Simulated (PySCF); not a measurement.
**Geometry relaxation of C14H20Nb**

The run: geometry relaxation of C14H20Nb (Nb(C5H4Me)2Me2), multiplicity 2. Method and program: PBE0/def2-SVP (PySCF 2.14.0).

The run did not end well. It belongs to a series of runs on one base structure; here: ligand (both): Cl to Me.

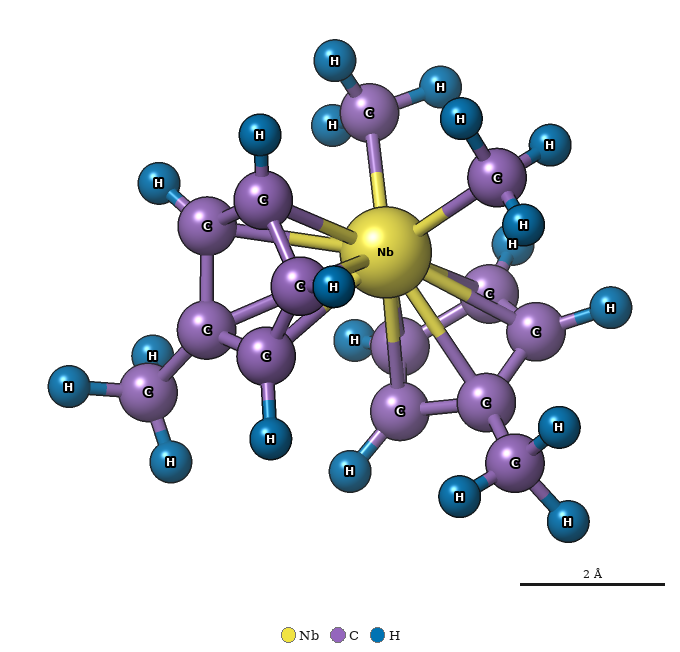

*The starting structure (ball-and-stick view, seen at a tilt). Sticks mark near contacts.*

Bond lengths as drawn: C–C 1.32 to 1.54 Å, C–H 1.01 to 1.19 Å and C–Nb 2.21 to 2.74 Å.

### Input file
```
{"job": {"xc": "PBE0", "basis": "def2-SVP", "d3": "d3bj", "grid": 1, "maxiter": 40, "shake": 0.03, "kind": "geom"}, "charge": 0, "multiplicity": 2}
Nb     0.661080    -0.013470     0.041730
C     -1.258230     0.937860     1.751230
C     -2.399120     1.938190     1.502530
C     -1.262150    -0.446640     1.706600
C     -0.154610    -1.048420     2.089040
C      0.752020     0.047260     2.389400
C      0.094360     1.250680     2.175300
H     -1.933130     2.821520     0.946600
H     -2.718080     2.327620     2.545540
H     -3.183270     1.487600     1.025300
H     -2.301100    -1.004550     1.534810
H      0.040260    -2.072420     2.359230
H      1.595450    -0.033460     2.940570
H      0.383260     2.250630     2.451430
C     -0.779740    -1.106220    -1.748850
C     -1.386240    -2.389930    -1.585450
C     -1.363250     0.192910    -1.418250
C     -0.554870     1.225150    -1.829470
C      0.591240     0.598750    -2.463290
C      0.374810    -0.759800    -2.393130
H     -0.672010    -3.185080    -1.442800
H     -1.879750    -2.768540    -2.557040
H     -2.090590    -2.415270    -0.861440
H     -2.395100     0.288820    -1.061950
H     -0.730390     2.225150    -1.846820
H      1.334920     1.193350    -3.018570
H      1.083310    -1.556100    -2.837510
C      2.350340     1.551770    -0.034550
H      1.969320     2.522870    -0.289350
H      3.040670     1.351480    -0.888610
H      2.868740     1.568480     0.877110
C      2.239900    -1.559550    -0.067090
H      1.781110    -2.485490    -0.072150
H      2.840140    -1.533400     0.900940
H      2.915560    -1.398500    -0.871800
```

The first line tells a small driver script what to run in PySCF; the rest is the geometry in Å.

Machine: 1 CPU thread, shared host.

Launch command:
```bash
OMP_NUM_THREADS=1 python <driver script> task.json out
```

### Outcome

- outcome: stopped at the time limit
- wall time: 78 min
- peak memory: 2 GiB

The run was cut off by its time limit, so the output is incomplete.

Hardware used: one thread of Arm Neoverse N1. The machine was shared with other jobs.
